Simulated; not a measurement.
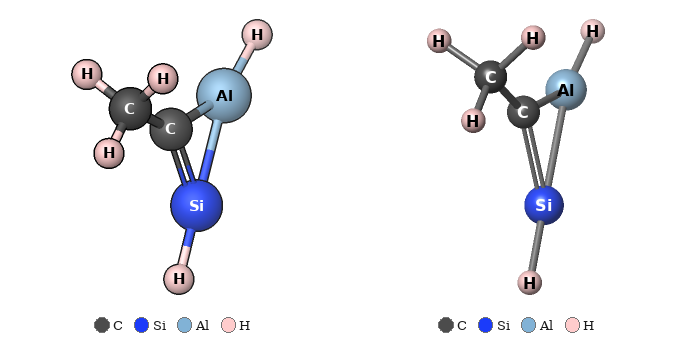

Simulated data, not a measurement (program: the program).

Two views of one molecule.

What is the molecular formula?

Answer. C₂H₅AlSi, 9 atoms: 2 carbon, 5 hydrogen, 1 aluminium and 1 silicon.

Name some functional groups or characteristic bonds that it holds.

Answer. Among them: Si–H bond.

Cost: the PBE0-D4/def2-TZVP relaxation behind this (9 atoms in its input) took 57 s (wall time) on 2 threads of Arm Neoverse V1. The host was shared, and the program was a development build.
